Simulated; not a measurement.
# Band structure of InCl₃ bilayer in an electric field

InCl₃ bilayer; a = 6.464 Å in the plane. Computed with PBE (a plane-wave cutoff of 420 eV and 12 × 12 × 1 k-points). The field stands at right angles to the layer. Each panel has its zero at its own valence-band top.

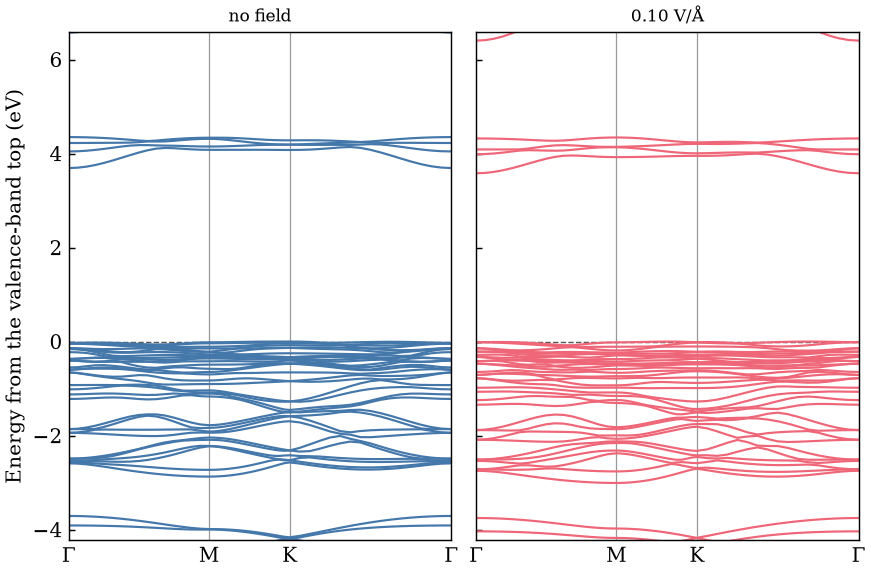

| field | gap on the path (eV) | smallest vertical gap (eV) | valence top | conduction bottom |
| --- | --- | --- | --- | --- |
| no field | 3.69 | 3.72 | K | Γ |
| 0.10 V/Å | 3.58 | 3.59 | between Γ and K (about 31 % of the way from Γ) | Γ |

The gap on this path is largest with no field, 3.69 eV, and smallest with 0.10 V/Å, 3.58 eV. PBE as a rule gives too small a gap, so the measured one is probably larger. Spin–orbit coupling is left out.

What the underlying runs cost (PBE-D3(BJ), InCl3, 16 atoms, k-mesh 12×12×1, cutoff 420 eV), all on 4 threads of Arm Neoverse V1, shared host:

| run | wall time |
| --- | --- |
| SCF, bands and DOS | 2.9 min |
| SCF and bands | 2.5 min |
